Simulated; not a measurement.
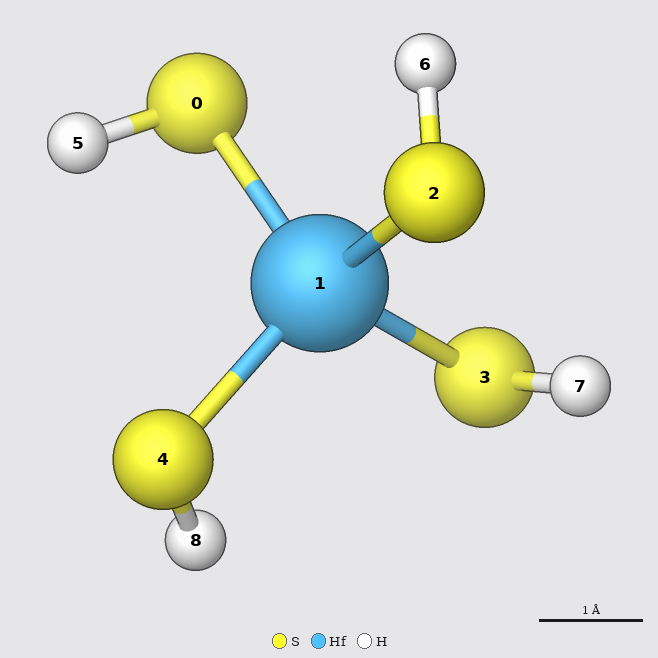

The picture shows the input geometry. Atoms are numbered from 0, in the order of the input.

The calculation was set up as follows.

```yaml
crystal:
  periodic: [false, false, false]
  atoms:
    - {symbol: S, position_ang: [-0.452012, 0.945200, -2.188788]}
    - {symbol: Hf, position_ang: [0.000618, -0.000104, -0.000419]}
    - {symbol: S, position_ang: [2.382934, -0.314806, 0.335770]}
    - {symbol: S, position_ang: [-1.177883, -2.119184, 0.089805]}
    - {symbol: S, position_ang: [-0.751315, 1.488422, 1.762043]}
    - {symbol: H, position_ang: [-0.584375, 2.173858, -1.649474]}
    - {symbol: H, position_ang: [2.596864, -0.246771, -0.993735]}
    - {symbol: H, position_ang: [-0.136821, -2.690715, 0.728178]}
    - {symbol: H, position_ang: [-1.878010, 0.764112, 1.916629]}
basis:
  gaussian: {orbitals: def2-SVP}
hamiltonian: {xc: {name: r2SCAN}}
md: {timestep: 1 fs, n_steps: 30, ensemble: nve, temperature: 1500, initial_velocities: maxwell_boltzmann, seed: 539}
```

It was started with:

```sh
dft run in.yaml --threads 2 --pin off --events-out ev --progress --plain --max-ram 22528MiB --backend cpu
```

Output (its end):

```
mean field -44702.46049026 eV, -1642.7851226011 hartree, gradient 1.3e-5 eV, S^2 0.000000; 1 other end points of the search recorded, 0 dependent functions left out
the calculation of the forces begins
reference -44702.46051555 eV, -1642.7851235304 hartree; 40, 40 occupied and 84, 84 virtual orbitals, 1366 factors
md step    30: t =    30.00 fs  T =   754.8 K  F+E_penalty+E_count = -44702.46049026 eV  E_kin = 0.682981 eV  conserved = -44701.77750937 eV  (32 SCF iters)
Total energy: -44702.46051555 eV, -1642.7851235304 hartree
Atom 0 at    -0.497677     0.878270    -2.123905 Å, force    -0.342552     0.758030    -2.022138 eV/Å
Atom 1 at     0.047429     0.053803    -0.039559 Å, force    -0.033200    -1.936964     1.040379 eV/Å
Atom 2 at     2.439496    -0.355569     0.375203 Å, force    -0.451011    -0.284403     0.852446 eV/Å
Atom 3 at    -1.334945    -2.055265     0.244649 Å, force     1.800776    -0.081163    -0.173960 eV/Å
Atom 4 at    -0.856068     1.238159     1.769679 Å, force    -0.439055     0.684752     0.704992 eV/Å
Atom 5 at    -1.058889     2.025983    -2.607567 Å, force     0.205177    -0.291468     0.529464 eV/Å
Atom 6 at     2.769387     0.116511    -0.808232 Å, force     0.349482     0.368785    -1.019941 eV/Å
Atom 7 at    -0.113767    -2.756043     0.409552 Å, force    -1.162344     0.617026    -0.097054 eV/Å
Atom 8 at    -1.907284     0.420706     1.452784 Å, force     0.072726     0.165403     0.185811 eV/Å
Dipole moment:     0.010697     0.351868    -0.333724 e Å
```

The calculation finished and met its thresholds.

Run time: the calculation behind this (9 atoms in its input) needed 3.4 min of wall time on 2 threads of AMD EPYC 7R13. The host was shared, and the program was a development build.
